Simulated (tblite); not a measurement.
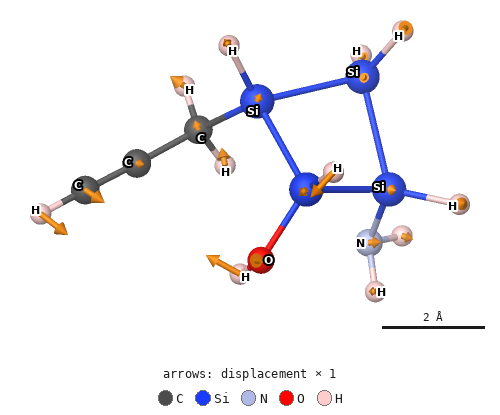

This is a relaxation of C₃H₁₁NOSi₄. The starting structure is drawn; orange arrows show the displacements, at their true length. The two geometries are superimposed by the best rigid fit.

Style: ball-and-stick. Shown face on.

Level of theory: GFN2-xTB geometry optimisation, gas phase in tblite. 

### Atoms of which element are displaced furthest, and by how much?

Hydrogen: up to 0.77 Å, against 0.51 Å for carbon.

### What did the optimiser do to the structure, and how much energy did it gain?

The atom that moves furthest after the best rigid fit is an H atom (0.77 Å). By element the largest moves are H 0.77 Å, C 0.51 Å, O 0.42 Å, N 0.26 Å, Si 0.22 Å. Among the contacts that change: C–Si 1.848 → 1.943 Å, Si–Si 2.276 → 2.365 Å, Si–Si 2.295 → 2.363 Å, Si–Si 2.320 → 2.354 Å. Bond angles that change, for instance: Si–Si–H 113.3° → 124.8°, H–Si–H 113.7° → 102.2°, C–Si–H 114.1° → 102.8°. Among other motions, torsion angles change about O–Si by about 55°. Over 131 geometry steps the energy falls by 16.8 kcal/mol. Cost: 2.9 s on 1 thread of Arm Neoverse N1 (shared host).
